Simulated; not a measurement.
# Run report: AuS2, single-point calculation

The run: single-point calculation of AuS2 (Pnnm, 6 atoms in the cell). Method and program: DFT PBE, scalar-relativistic, plane waves, PAW, no spin polarisation.

The structure was built on a prototype by a generator; it need not be a known phase. It belongs to a series of runs on one base structure; here: CaCl2 type (Pnnm, No. 58). Figures and captions count atoms from 1; the log counts them from 0 in places.

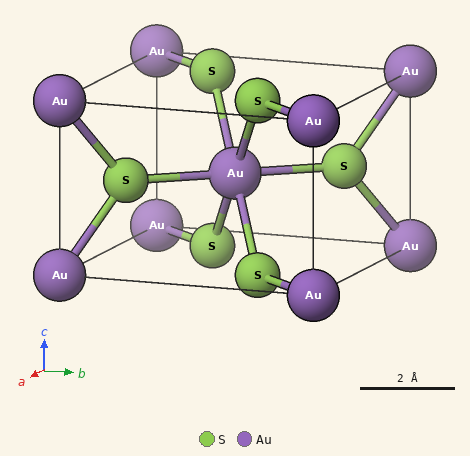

Figure 1. The input geometry (ball-and-stick view of the cell of the calculation, seen slightly off an axis). Near neighbours in the crystal (not all of them lie inside the picture): S has 3 Au at 2.46 to 2.52 Å; Au has 6 S at 2.46 to 2.52 Å.

Input:
```yaml
crystal:
  lattice:
    - [5.685017661, 0.0, 0.0]
    - [0.0, 5.8581191603, 0.0]
    - [0.0, 0.0, 3.8264541949]
  atoms:
    - { symbol: S, position: [0.225, 0.825, 0.5] }
    - { symbol: S, position: [0.725, 0.675, 0.0] }
    - { symbol: S, position: [0.775, 0.175, 0.5] }
    - { symbol: S, position: [0.275, 0.325, 0.0] }
    - { symbol: Au, position: [0.5, 0.5, 0.5] }
    - { symbol: Au, position: [0.0, 0.0, 0.0] }
basis:
  ecutwfc: 420
kpoints:
  mp_grid: { grid: [4, 4, 6] }
hamiltonian:
  xc: pbe
scf:
  occupations: { method: gaussian, width: 0.1 }
  lower_state_search: "off"
output:
  forces: true
  stress: true
  eigenvalues: true
```

Launch command:
```bash
dft run input.yaml --threads 1 --pin off --max-ram 2560MiB --backend cpu --events-out ev --progress --plain --runs-dir out
```

Log:
```
Engine: dft, x86_64-unknown-linux-gnu
Pseudopotentials: kind: paw
Pseudopotential: S, paw, valence charge 6, recommended cutoff 420 eV (normal), S.paw
Pseudopotential: Au, paw, valence charge 19, recommended cutoff 420 eV (normal), Au.paw
Functional definition: PBE
  parameter kappa = 0.804
  parameter beta = 0.06672455060314922
  exchange = pbe_x(kappa = kappa, mu = beta*pi^2/3)
  correlation = pbe_c(beta = beta)
Crystal: 6 atoms, lattice volume = 127.434 Å³
Basis set: ecut = 420 eV, 2509 PW (Γ), exchange–correlation on 80×80×54 points (8 copies of the dense FFT grid, shifted against one another)
Bands: 38, of which v1, the nominal top of the filled ones, is band 31 counted from 1 (30 counted from 0)
Symmetry: 8 space group operations
Space group: Pnnm (ITA 58), of the structure as read, at distance tolerance 5.0e-5 Å
k-points: 36 of 96
Non-local potential: S, projectors of the file, l = 0: 2, l = 1: 2, l = 2: 2
Non-local potential: Au, projectors of the file, l = 0: 3, l = 1: 2, l = 2: 2, l = 3: 1
PAW form: soft (Blöchl's): semilocal exchange-correlation on the pseudo side does not see the compensation charge
PAW one-centre angular grid: S, 110 points (default); XC on 64 Gauss nodes
PAW one-centre angular grid: Au, 590 points (default); XC on 64 Gauss nodes
Initial density: superposition of atomic densities (neutral atoms: chi_scale 0, normalization atom), corrected by the library's trained network
Initial wavefunctions: pseudopotential atomic-orbital guess
Functional: x = pbe(κ = 0.804, μ = 0.2195149727645171), c = pbe(β = 0.06672455060314922)
SCF iter   1: F=—  HF=-29904.390955 eV  |F-HF|=—  |Δ(HF+E_count)|=         —  Δρ=3.07e-3  dr2=4.83e-3  ethr=1.77e-3  ⟨swp⟩=7.3  Hψ=5877  notcnv=0
preconditioner: auto → LDOS  [metal: Δε(μ)=0.030 eV  Ē_g=8.988 eV  σ=0.100 eV  W_gap=0.17  n_scr=34 (ndim 8)  ℏωp=22.3 eV  f_vac=0.020  D(μ)=5.49/eV (n_scr^D=46)  β→1.0]
SCF iter   2: F=—  HF=-29904.392587 eV  |F-HF|=—  |Δ(HF+E_count)|=   1.63e-3  Δρ=8.41e-4  dr2=9.21e-4  ethr=7.80e-6  ⟨swp⟩=2.0  Hψ=2487  notcnv=0
SCF iter   3: F=—  HF=-29904.392371 eV  |F-HF|=—  |Δ(HF+E_count)|=   2.15e-4  Δρ=2.93e-4  dr2=1.11e-4  ethr=1.49e-6  ⟨swp⟩=2.0  Hψ=2108  notcnv=0
SCF iter   4: F=—  HF=-29904.392349 eV  |F-HF|=—  |Δ(HF+E_count)|=   2.24e-5  Δρ=6.82e-5  dr2=6.62e-6  ethr=1.79e-7  ⟨swp⟩=2.4  Hψ=1987  notcnv=0
SCF iter   5: F=—  HF=-29904.392671 eV  |F-HF|=—  |Δ(HF+E_count)|=   3.22e-4  Δρ=1.90e-5  dr2=4.48e-7  ethr=1.07e-8  ⟨swp⟩=2.8  Hψ=2174  notcnv=0
SCF iter   6: F=-29904.392670 eV  HF=-29904.392670 eV  |F-HF|=1.01e-8  |Δ(HF+E_count)|=   4.54e-8  Δρ=3.11e-6  dr2=1.63e-8  ethr=1.61e-10  ⟨swp⟩=8.4  Hψ=5725  notcnv=0
SCF 1 converged in 6 iterations: F = -29904.392670 eV  dr2 = 1.63e-8
  greatest PAW one-centre occupation: 1.000 electrons in one spin orbital (limit 2), on the Au atom at site 5 (counted from 0), in its partial waves of l = 0
SCF converged after 6 iterations
Free energy (F): -29904.392670 eV
Harris-Foulkes:  -29904.392670 eV  (|F-HF|=1.01e-8)
Internal energy: -29904.365565 eV  (E = F + TS)
E sigma→0 (E₀):  -29904.379118 eV
Entropy (-TS):   -0.027106 eV (-4.518 meV/atom)
Fermi energy:    8.296867 eV
--- Per-component energies (eV) ---
  E_band       = -845.907583
  E_kinetic    = 1620.719364
  E_local      = -6491.732718  (includes V_loc(G=0)·N_el)
  E_nonlocal   = 260.473607
  E_hartree    = 2697.313065
  E_xc         = -838.696643
  E_vxc        = -892.623792  (∫ρ·V_xc dr)
  E_paw        = -21810.717266  (= ΣΔE_a)
  E_vpaw       = -737.363708  (= ΣTr[D̂ρ^β])
  E_aug_tail   = 0.002880  (compensation charges beyond the density's cutoff)
  E_ewald      = -5341.727853
  E_smearing   = -0.027106  (= −TS)
  E_closure    = -0.000000  (closes the sum)
  Σ components = -29904.392670   (vs F -29904.392670, Δ=0.00e0)
--- Forces (eV/Å), atoms counted from 1 ---
  atom   1  S     -0.40183448     0.59750697     0.00000000
  atom   2  S     -0.40183448    -0.59750697     0.00000000
  atom   3  S      0.40183448    -0.59750697     0.00000000
  atom   4  S      0.40183448     0.59750697     0.00000000
  atom   5  Au     0.00000000     0.00000000     0.00000000
  atom   6  Au     0.00000000     0.00000000     0.00000000
  max |Σ_I F_I| component: 1.11e-16 eV/Å
--- Stress (GPa, compression-positive) ---
       -2.524102       0.000000       0.000000
        0.000000      -0.334082       0.000000
        0.000000       0.000000      -1.558111
  P = ⅓ Tr σ = -1.4721 GPa (-14.721 kbar)
--- Band table (eV; the first three rows and the last of 36) ---
  k-point 0: bands = ["-98.0343", "-98.0343", "-49.4863", "-49.4862", "-49.4380", "-49.4380", "-49.3735", "-49.3735", "-5.5543", "-4.0825", "-3.7359", "-3.6971", "0.9388", "1.4393", "2.2781", "2.3216", "2.6585", "3.6553", "3.7323", "3.7868", "3.8144", "3.8772", "4.9307", "5.3428", "5.4730", "5.4996", "7.0016", "7.3874", "8.1386", "8.1923", "8.2686", "9.5601", "9.5685", "9.9772", "11.1646", "13.5246", "13.5945", "13.7786"]
  k-point 1: bands = ["-98.0343", "-98.0343", "-49.4871", "-49.4870", "-49.4380", "-49.4380", "-49.3734", "-49.3734", "-5.3649", "-4.0248", "-3.7678", "-3.7337", "1.1528", "1.5599", "2.3542", "2.4381", "2.7911", "3.5990", "3.6067", "3.6252", "3.6501", "3.8675", "4.2003", "5.2919", "5.6826", "6.3108", "6.4557", "7.0875", "7.9777", "7.9936", "8.0889", "9.0102", "9.0252", "9.5685", "11.5500", "13.9851", "14.6733", "14.7422"]
  k-point 2: bands = ["-98.0343", "-98.0343", "-49.4886", "-49.4885", "-49.4379", "-49.4379", "-49.3733", "-49.3733", "-4.8691", "-4.0047", "-3.8287", "-3.8086", "1.7574", "1.8278", "2.5993", "2.6783", "2.7507", "3.1379", "3.3572", "3.4312", "3.4612", "3.7875", "3.9870", "4.7890", "5.7674", "5.7858", "6.7502", "7.3797", "7.4187", "7.4896", "7.8139", "8.4734", "8.5518", "8.6989", "11.9644", "13.7265", "16.1886", "16.5304"]
  k-point 35: bands = ["-98.0343", "-98.0343", "-49.4893", "-49.4893", "-49.4378", "-49.4378", "-49.3732", "-49.3732", "-4.1525", "-4.1525", "-3.9698", "-3.9698", "1.9830", "1.9830", "2.5160", "2.5160", "2.6318", "2.6318", "3.2774", "3.2774", "3.7007", "3.7007", "4.0911", "4.0911", "5.3950", "5.3950", "7.8072", "7.8072", "7.8496", "7.8496", "8.3516", "8.3516", "8.7138", "8.7138", "11.7801", "11.7801", "14.8940", "14.8940"]
```

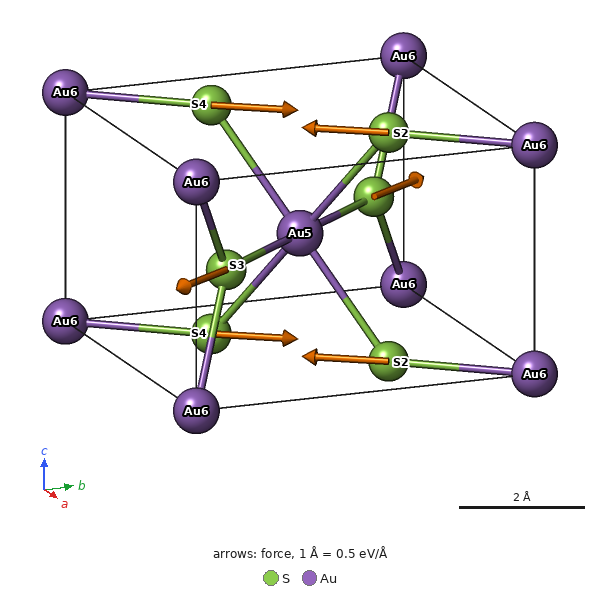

Figure 2. Forces on the atoms as orange arrows (ball-and-stick view of the cell of the calculation, seen slightly off an axis; atoms are numbered from 1 in the order of the input). The largest act on all 4 S atoms (0.72 eV/Å). The geometry is not a stationary point of this energy.

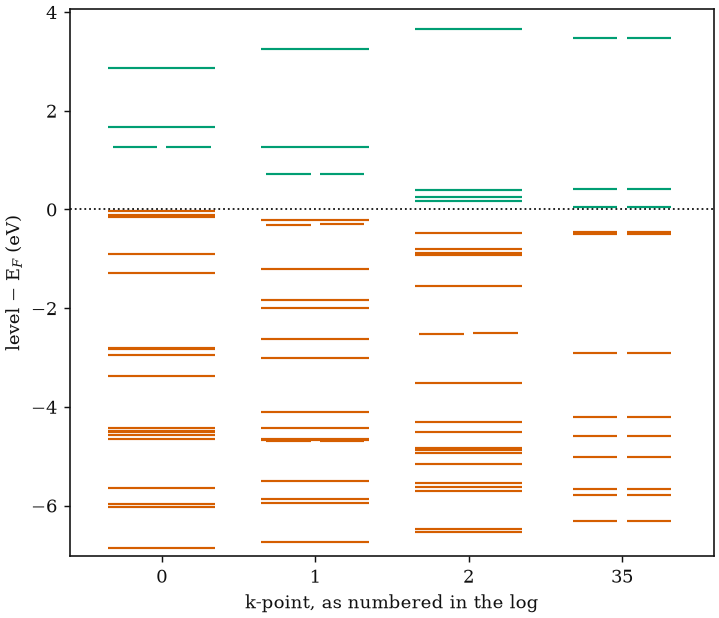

Figure 3. Kohn–Sham levels near the Fermi level (dotted) at the few k-points that the log prints; levels within 0.02 eV of each other stand side by side. The system is metallic on the full mesh.

Results in brief:

- outcome: converged
- space group (tolerance 0.01 Å): Pnnm (58)
- electrons treated: 62
- free energy: −29904.3927 eV
- Fermi energy: 8.297 eV
- gap on the k-point mesh: none (metallic)
- pressure: −1.47 GPa
- largest force (length of the vector): 0.720 eV/Å
- hardware: 1 thread of Intel Xeon (Granite Rapids), 192 GiB of memory available, shared host
- wall time: 4 s
- peak memory: 0.47 GiB

Remarks:

Spin–orbit coupling is left out, which matters for Au.
